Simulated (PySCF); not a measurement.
**C$_{7}$H$_{13}$ClO (SMILES ClC[C@H]1CCCCCO1): density, localisation and related maps**

```yaml
atoms:
  - { symbol: Cl, position_ang: [3.0154, 2.1748, -0.1410] }
  - { symbol: C, position_ang: [2.5694, 0.4953, 0.2350] }
  - { symbol: C, position_ang: [1.0897, 0.2526, -0.0601] }
  - { symbol: C, position_ang: [0.7703, -1.2474, 0.0417] }
  - { symbol: C, position_ang: [-0.6202, -1.5945, -0.4885] }
  - { symbol: C, position_ang: [-1.7482, -0.7795, 0.1473] }
  - { symbol: C, position_ang: [-1.7831, 0.6719, -0.3373] }
  - { symbol: C, position_ang: [-0.8310, 1.5893, 0.4453] }
  - { symbol: O, position_ang: [0.3435, 0.9664, 0.9055] }
  - { symbol: H, position_ang: [2.7646, 0.3428, 1.2956] }
  - { symbol: H, position_ang: [3.2063, -0.1481, -0.3702] }
  - { symbol: H, position_ang: [0.8660, 0.6182, -1.0713] }
  - { symbol: H, position_ang: [0.8382, -1.5234, 1.0956] }
  - { symbol: H, position_ang: [1.5173, -1.8190, -0.5120] }
  - { symbol: H, position_ang: [-0.7999, -2.6551, -0.2976] }
  - { symbol: H, position_ang: [-0.6414, -1.4478, -1.5716] }
  - { symbol: H, position_ang: [-1.6459, -0.7976, 1.2333] }
  - { symbol: H, position_ang: [-2.6969, -1.2551, -0.1098] }
  - { symbol: H, position_ang: [-2.7916, 1.0740, -0.2291] }
  - { symbol: H, position_ang: [-1.5398, 0.6966, -1.4017] }
  - { symbol: H, position_ang: [-1.3136, 1.9389, 1.3618] }
  - { symbol: H, position_ang: [-0.5794, 2.4660, -0.1716] }
```

Geometry: GFN2-xTB.

Level of theory: PySCF, PBE0/pcSseg-1, SCF density, gas phase, non-relativistic.

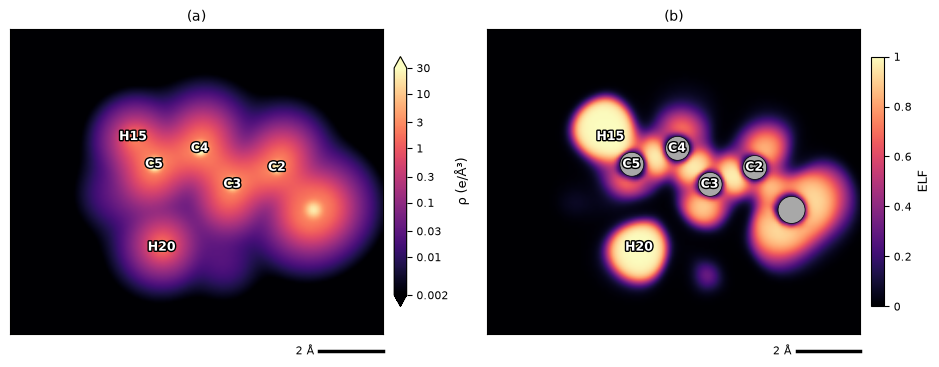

Figure 1. (a) total electron density; (b) ELF on the plane of atoms C4, C5 and H15. Grey discs cover the atomic cores in the ELF map.

Describe what can be read from this map.

- The plane passes through C and H nuclei.
- C–C (1.53 Å): ρ at the midpoint is about 1.6 e/Å³; the ELF peaks at about 0.95 between the atoms (localised, covalent bonding).
- C–H (1.09 Å): ρ is about 2 e/Å³ halfway; the ELF climbs to about 1 towards the hydrogen, as it does in any bond to H; a covalent bond by its length.
- The ELF also peaks beside Cl1, away from the bonds: lone-pair regions.

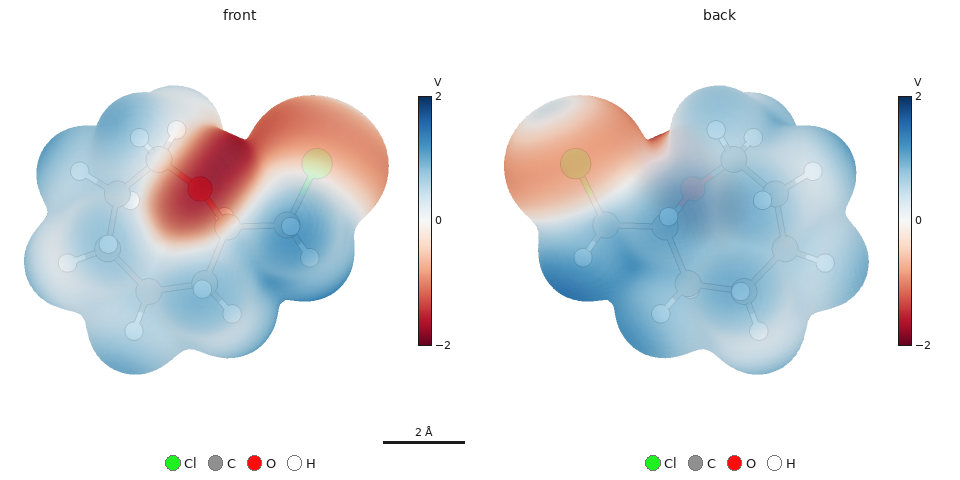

Figure 2. The molecular electrostatic potential painted on the density surface at 0.004 e/bohr³, seen from the front and from behind; the colour scale runs from red (negative) to blue (positive).

Where is the surface potential most negative and most positive?

The most negative region (about −1.7 V, or −39 kcal/mol for a unit charge) lies over O9, the most positive (about +1.4 V, or +32 kcal/mol for a unit charge) over H11. Cl1 shows a σ-hole: about +0.3 V at the tip opposite its bond, against about −0.8 V, or −18 kcal/mol for a unit charge on its flanks. O9 is a likely acceptor of a hydrogen bond.

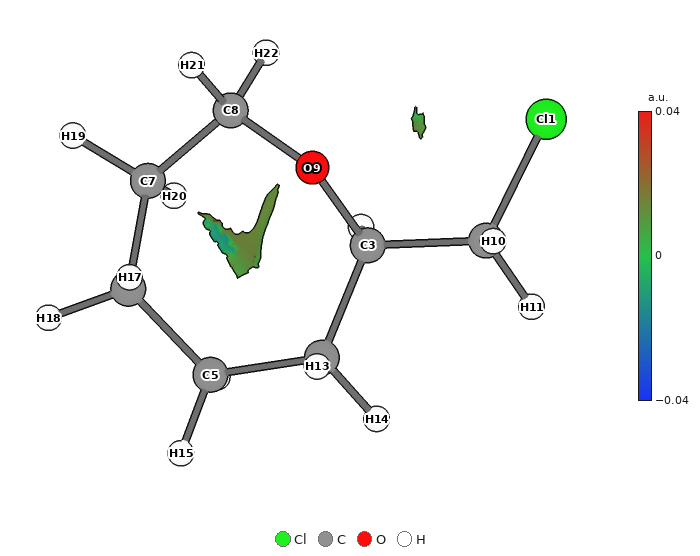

Figure 3. Non-covalent interaction (NCI) plot: the surface where the reduced density gradient is 0.5, for densities under 0.05 a.u., coloured by sign(λ₂)ρ; seen across its widest extent.

Which non-covalent interactions does the plot reveal?

Between C6 and H17 on one side and O9 and C8 on the other: a weak contact (green); between Cl1 on one side and O9 and C3 on the other: a weak contact (green).

The PBE0/pcSseg-1 NMR shielding run behind this (22 atoms in its input) needed 72 s of wall time on one thread (processor not recorded).
